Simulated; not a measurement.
C2H10OSi2: several calculations on one system

Part 1: Relaxation

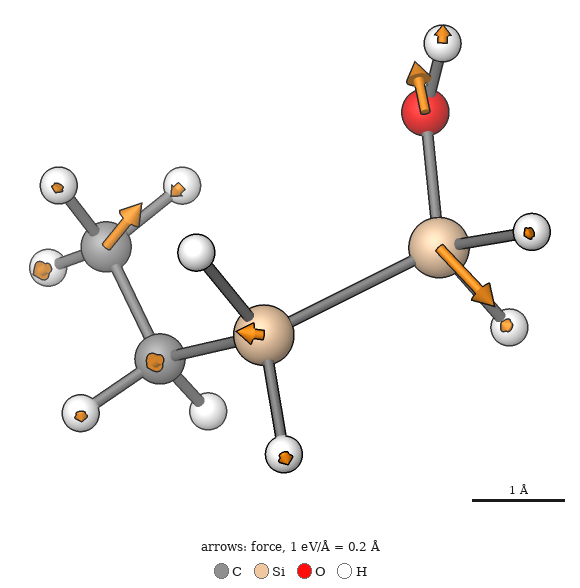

Starting geometry of C2H10OSi2 with the computed forces as orange arrows. A ball-and-stick model, seen at a tilt.

The run was meant to prepare an end point of a later path (torsion) calculation, from a guessed geometry; whether the relaxed structure still is that end point isn't judged here.

The calculation used RKS B3LYP/6-31G.

Input
```yaml
crystal:
  periodic: [false, false, false]
  atoms:
    - { symbol: C, position_ang: [1.5656, -0.1576, 1.303] }
    - { symbol: C, position_ang: [0.9548, -1.1464, 0.3176] }
    - { symbol: Si, position_ang: [0.0593, -0.469, -1.2076] }
    - { symbol: Si, position_ang: [-1.8186, 0.5757, -0.5948] }
    - { symbol: O, position_ang: [-1.6129, 1.8706, 0.371] }
    - { symbol: H, position_ang: [2.2366, 0.5677, 0.7992] }
    - { symbol: H, position_ang: [2.0595, -0.6133, 2.1201] }
    - { symbol: H, position_ang: [0.7627, 0.524, 1.716] }
    - { symbol: H, position_ang: [0.2761, -1.7878, 0.9022] }
    - { symbol: H, position_ang: [1.7902, -1.7733, 0.0015] }
    - { symbol: H, position_ang: [-0.2023, -1.5896, -2.1123] }
    - { symbol: H, position_ang: [1.0028, 0.5013, -1.8809] }
    - { symbol: H, position_ang: [-2.6463, 1.0911, -1.8129] }
    - { symbol: H, position_ang: [-2.799, -0.3752, 0.1464] }
    - { symbol: H, position_ang: [-1.6503, 2.7311, -0.039] }
basis:
  gaussian: { orbitals: "6-31G" }
hamiltonian:
  xc: b3lyp
relax:
  f_tol: 0.015
  max_steps: 40
output:
  orbitals: {}
```

Command:
```bash
dft run input.yaml --threads 1 --pin off --max-ram 2048MiB --backend cpu --events-out ev --progress --plain --runs-dir out
```

**What follows when this structure is relaxed?**

It isn't relaxed: the largest force vector, on Si4, is 4.61 eV/Å. The final displacements have little in common with the starting forces (cosine between the two patterns 0.19). The energy falls by 14.7 kcal/mol in 11 accepted moves (13 points after the start). Largest force component: 3.2 eV/Å at the start, 0.0065 eV/Å at the end. The line search rejected the trial steps at points 5, 9 of the run, counted from 0. The forces were under the threshold at step 10 (counted from 0), but the run went on from there. The largest move after the best rigid fit is that of H15, 0.65 Å. By element the largest moves are H 0.65 Å, O 0.17 Å, C 0.16 Å, Si 0.14 Å. Among the contacts that change: Si3–Si4 2.235 → 2.379 Å, Si4–O5 1.628 → 1.752 Å, Si4–H14 1.554 → 1.499 Å, Si4–H13 1.560 → 1.512 Å. Bond angles that change, for instance: H6–C1–H8 101.6° → 107.8°, C1–C2–H10 104.7° → 110.4°, O5–Si4–H13 105.5° → 111.0°. Among other motions, groups turn about Si4–O5 by about 40°. The run took of the order of 70 core-seconds on a shared host.

Part 2: Relaxation

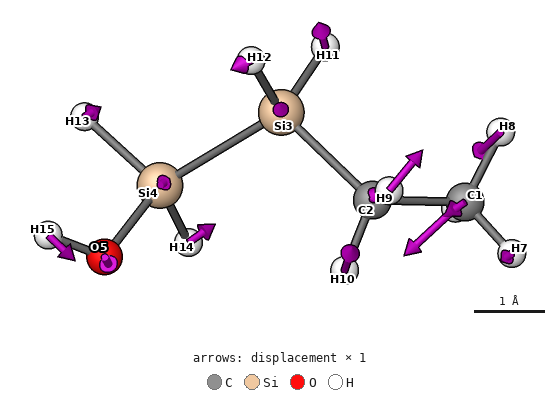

A relaxation of C2H10OSi2. The starting structure is drawn; purple arrows show the displacements, at their true length. The two geometries are superimposed by the best rigid fit.

A ball-and-stick model, seen face on.

The run was meant to prepare an end point of a later path (torsion) calculation, from a guessed geometry; whether the relaxed structure still is that end point isn't judged here.

Method: RKS B3LYP/6-31G. Set-up: no spin polarisation; force threshold 0.015 eV/Å; at most 40 steps.

Question: Atoms of which element are displaced furthest, and by how much?

Answer: Hydrogen: up to 1.04 Å, against 0.50 Å for oxygen.

Question: Describe the change and its energy.

Answer: The largest move after the best rigid fit is that of an H atom, 1.04 Å. By element the largest moves are H 1.04 Å, O 0.50 Å, C 0.43 Å, Si 0.30 Å. Some distances before and after: Si–Si 2.235 → 2.378 Å, O–Si 1.628 → 1.749 Å, H–Si 1.554 → 1.498 Å, H–Si 1.560 → 1.512 Å. Among the angles between lasting bonds that change: H–C–H 101.6° → 107.7°, C–C–H 104.7° → 110.3°, O–Si–H 105.5° → 111.0°. Among other motions, groups turn about C–Si by about 50°, O–Si by about 40°. The energy falls by 0.685 eV in 16 accepted moves (17 points after the start). The largest force component goes from 4.2 to 0.014 eV/Å. The line search rejected the trial step at point 11 of the run, counted from 0.

Part 3: Path

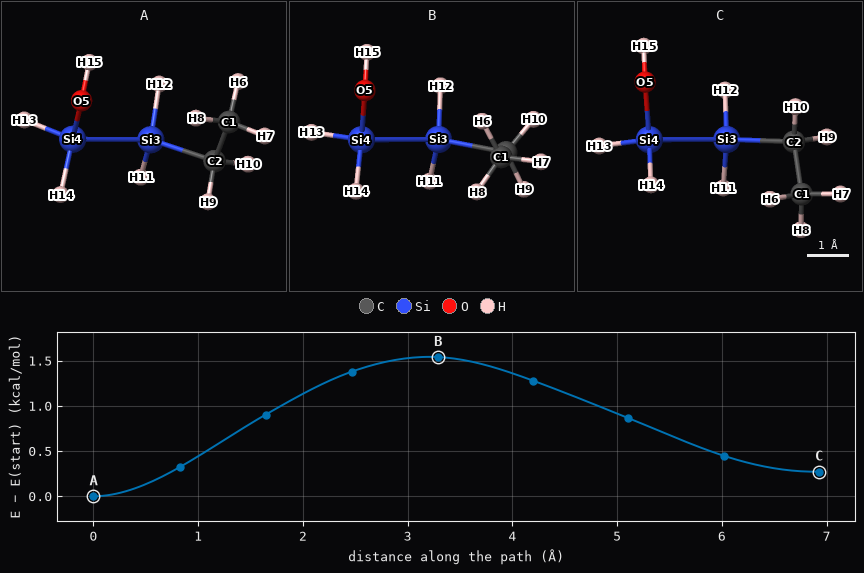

A search for the minimum-energy path of C₂H₁₀OSi₂ by the nudged elastic band. Images are numbered from 0 (start) to 8 (end). Frames A to C are images 0, 4, 8. Style: ball-and-stick. Shown from a free direction.

These are results of RKS B3LYP/6-31G, not measurements. Settings: 7 movable images; climbing image; force threshold 0.05 eV/Å; iteration limit 16; starting path by image-dependent pair potential.

### Read off the barrier and say what moves.

The highest point, image 4, lies 1.54 kcal/mol above the start and 1.27 kcal/mol above the end; the end is at +0.27 kcal/mol relative to the start. The motion is a rotation about the C2–Si3 bond by about 125°. No bond forms or breaks between the ends. Bond angles that change up to the highest image, for instance: C2–Si3–Si4 111.9° → 113.9°. The band converged in 7 iterations. The largest component of the band force went from 0.91 to 0.033 eV/Å. The climbing image converged on the top of the path. Its vibrational analysis gives one imaginary mode (66i cm⁻¹), as a transition state must have.

The run took roughly 5 core-minutes on a shared host.
